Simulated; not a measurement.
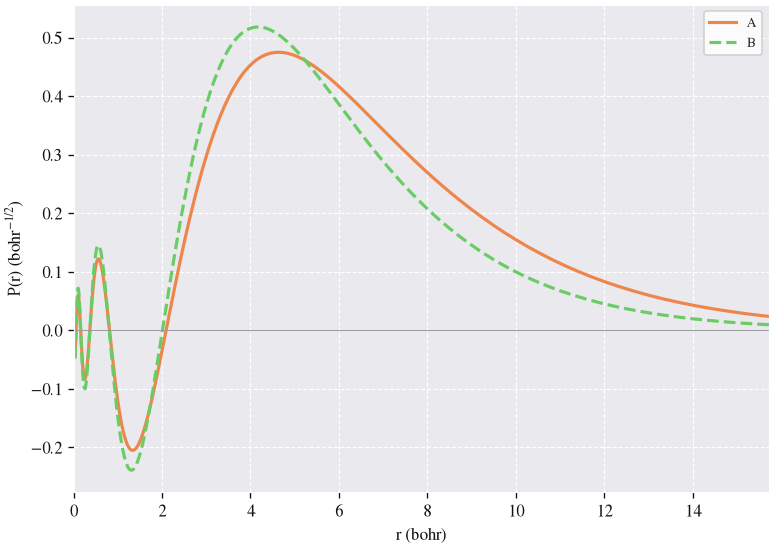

Atomic berkelium (Bk) was computed in two configurations: [Rn] 5f7 7s2 7p2 (open shells shared over both j by 2j + 1); [Rn] 5f8 7s2 7p1 (open shells shared over both j by 2j + 1). All numbers are computed, not measured: Dirac Kohn-Sham, PBE, spin-unpolarised, spherical densities, finite nucleus (the in-house radial solver).

The plot shows P(r) = r R(r) of the 7p3/2 orbital in both runs (large components where relativistic).

Assign A and B.

Answer. A is [Rn] 5f8 7s2 7p1 (open shells shared over both j by 2j + 1) (⟨r⟩ = 5.61 bohr, eigenvalue −1.73 eV); B is [Rn] 5f7 7s2 7p2 (open shells shared over both j by 2j + 1) (⟨r⟩ = 4.92 bohr, eigenvalue −2.51 eV). The orbital is smaller where the other electrons screen the nucleus less.

Time and hardware: two timed runs behind this took 0.2 s of wall time each, on one thread (processor not recorded).
